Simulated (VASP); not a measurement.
# Density of states across a Si(110) slab

A slab of Si with (110) faces, 18 atoms in 9 layers, relaxed. Computed with PBEsol in VASP (a plane-wave cutoff of 320 eV and 6 × 5 × 1 k-points). The map gives the density of states of the atoms at each height, an atom.

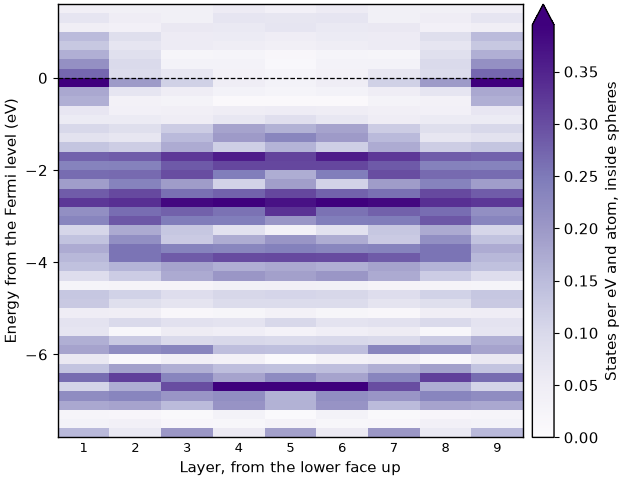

The slab has no gap, though the bulk crystal has one of 0.59 eV in the same calculation: states of the two faces fill it. The atoms at the faces have a strong peak near −0.1 eV, where the middle of the slab has far fewer states. Reconstructions that this small, symmetric cell doesn't allow can remove such states. PBEsol gaps are as a rule too small.

The run (VASP, SCF and bands, PBEsol, Si, 18 atoms, k-mesh 6×5×1, cutoff 320 eV) took 1.8 min on 4 MPI ranks of Intel Xeon 6975P-C (Granite Rapids), shared host.
